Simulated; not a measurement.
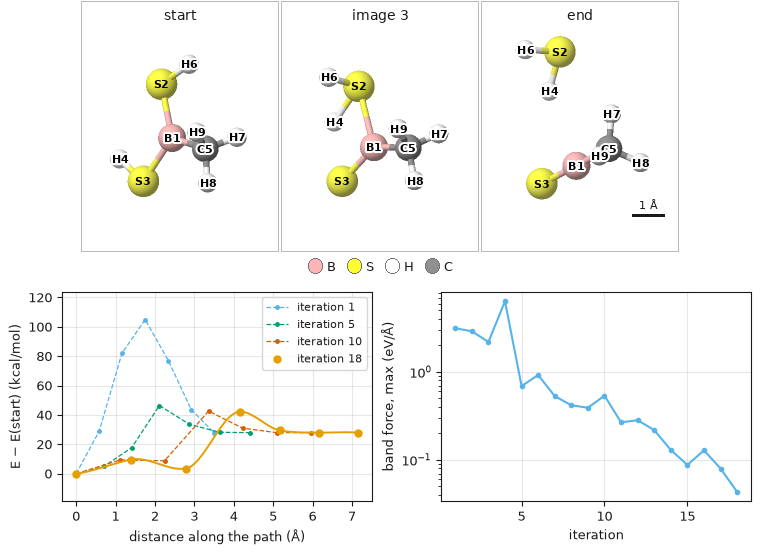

A search for the minimum-energy path of CH5BS2 by the nudged elastic band. Images are numbered from 0 (start) to 6 (end). The plot follows the band through its iterations. Style: ball-and-stick. Shown from a free direction.

Level of theory: RKS PBE0-D4/def2-SVP. Set-up: 5 movable images; climbing image.

**Judge this run.**

The run is converged, with reservations. The band converged in 18 iterations. The largest component of the band force went from 3.1 to 0.043 eV/Å. The climbing image converged on the top of the path. The largest force component is 0.27 eV/Å at the start and 0.27 eV/Å at the end; unless such forces sit on atoms held in place, that end is no minimum, and the barrier measured from it can be far off. The first iteration put the highest image at 105.0 kcal/mol. The highest point, image 3, lies 42.3 kcal/mol above the start and 14.4 kcal/mol above the end; the end is at +27.9 kcal/mol relative to the start. The profile has 2 maxima (images 1, 3) with a dip at image 2 (+3.5 kcal/mol), so the process runs in steps.

Timing: the run behind this (9 atoms in its input) took 1.7 min of wall time on 4 threads of Arm Neoverse V2. Launch command: `dft run in.yaml --threads 4 --pin off --events-out ev --progress --plain --max-ram 9574MiB`. The host was shared, so the time is rough. The program was a development build.
